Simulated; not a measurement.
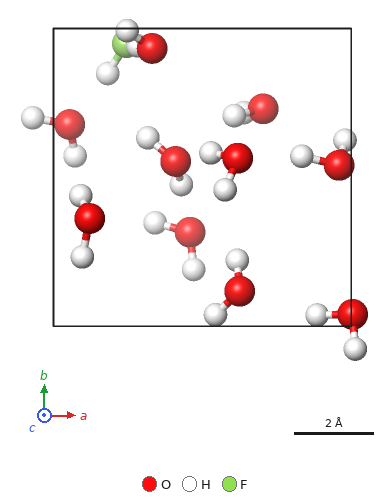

Starting frame of a dynamics run of a periodic cell with 10 H2O + 1 HF at 0.765 g/cm³. It starts from the last geometry of an earlier run, with fresh velocities. A ball-and-stick model of the simulation cell, seen along the c axis.

Computed with DFT PBE, scalar-relativistic, plane waves, PAW.

The input:
```yaml
accuracy: low
crystal:
  lattice:
    - [7.572337, 0.0, 0.0]
    - [0.0, 7.572337, 0.0]
    - [0.0, 0.0, 7.572337]
  atoms:
    - { symbol: O, position: [0.0505864, 0.67349168, 0.19056999] }
    - { symbol: H, position: [-0.07365114, 0.69601024, 0.21253409] }
    - { symbol: H, position: [0.0686138, 0.56823144, 0.12772881] }
    - { symbol: O, position: [0.62151237, 0.11353774, 0.83213671] }
    - { symbol: H, position: [0.61339743, 0.21741493, 0.76459661] }
    - { symbol: H, position: [0.54023995, 0.03452774, 0.77986] }
    - { symbol: O, position: [0.61494091, 0.56042175, 0.96538356] }
    - { symbol: H, position: [0.5248835, 0.57814464, 0.87853311] }
    - { symbol: H, position: [0.57266104, 0.45406397, 1.03166162] }
    - { symbol: O, position: [0.70038203, 0.72615931, 0.30903691] }
    - { symbol: H, position: [0.63520551, 0.71326974, 0.19640959] }
    - { symbol: H, position: [0.60323802, 0.7033451, 0.3973671] }
    - { symbol: O, position: [0.11786282, 0.35770975, 1.01285661] }
    - { symbol: H, position: [0.08755512, 0.43430997, 0.9216671] }
    - { symbol: H, position: [0.09310784, 0.22874458, 0.97464355] }
    - { symbol: O, position: [0.32739351, 0.92904807, 0.71824377] }
    - { symbol: H, position: [0.24368973, 0.98877507, 0.78586457] }
    - { symbol: H, position: [0.27931482, 0.93787471, 0.59957644] }
    - { symbol: O, position: [0.40642577, 0.54945927, 0.53313265] }
    - { symbol: H, position: [0.31309386, 0.62873172, 0.49498555] }
    - { symbol: H, position: [0.42564081, 0.4717577, 0.42350179] }
    - { symbol: O, position: [0.95563183, 0.53635608, 0.79057081] }
    - { symbol: H, position: [0.83045106, 0.56698287, 0.81884935] }
    - { symbol: H, position: [0.97524381, 0.62052276, 0.70604782] }
    - { symbol: O, position: [0.45490914, 0.31162765, 0.1647235] }
    - { symbol: H, position: [0.33755905, 0.3433362, 0.12186078] }
    - { symbol: H, position: [0.46692171, 0.18659615, 0.16925779] }
    - { symbol: O, position: [1.00105008, 0.03561437, 0.92963884] }
    - { symbol: H, position: [0.88166748, 0.03361386, 0.87692943] }
    - { symbol: H, position: [1.00986424, -0.08075633, 0.98399938] }
    - { symbol: F, position: [0.24093706, 0.94536478, 0.24891663] }
    - { symbol: H, position: [0.17828404, 0.84483283, 0.1993194] }
basis:
  ecutwfc: 420.0
kpoints:
  mp_grid: { grid: [1, 1, 1] }
hamiltonian:
  xc: pbe
scf:
  occupations: { method: fermi_dirac, width: 0.02 }
  lower_state_search: "off"
md:
  timestep: 0.5
  n_steps: 400
  ensemble: nvt_langevin
  temperature: 400.0
  initial_velocities: maxwell_boltzmann
  seed: 75622
  friction: 0.01
  masses: [{ species: H, mass: 2.014 }]
```

Launched with:
```bash
dft run input.yaml --threads 1 --pin off --max-ram 3072MiB --backend cpu --events-out ev --progress --plain --runs-dir out
```

Question: Predict how the run goes.

Answer: The mean temperature in the second half is 406 K (standard deviation 37 K). The potential energy in the second half lies on average 3.4 meV per atom above the first frame. In the second half of the run the atoms are, in the root-mean-square, this far from where they began (common drift taken out): H 0.83 Å, O 0.73 Å, F 0.67 Å. The heavy atoms stay within a fraction of a molecule's size of their starting places; so short a run doesn't tell a liquid from a solid.

Along the run (each row but the first and the last is the mean over the interval that it begins):

```
time (fs)  potential energy (meV/atom)  T (K)
      0.0                          0.0    388
     33.0                         -6.9    397
     66.0                         -0.3    403
     99.0                          4.3    386
    132.0                          1.1    434
    165.0                          4.4    402
    198.0                          4.7    409
```

The paths of the atoms:

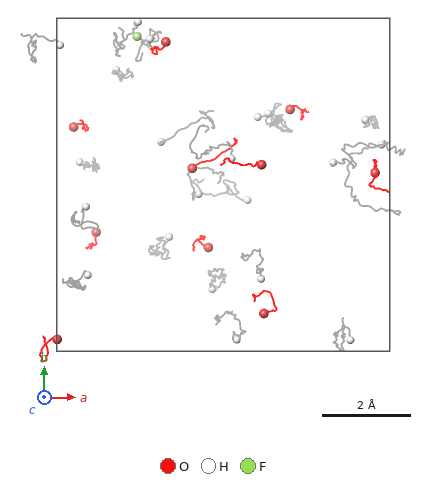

Limits of the set-up: the program's low-accuracy preset was used; masses were changed (H 2.014 u), which shifts the vibrations; the periodic images lie only 7.6 Å apart, so the values are limited by the cell's size.

The run took 4.6 min on 1 thread of AMD EPYC 9R45 96-Core Processor (Zen 5), with other jobs on the host, peak memory 0.52 GiB.
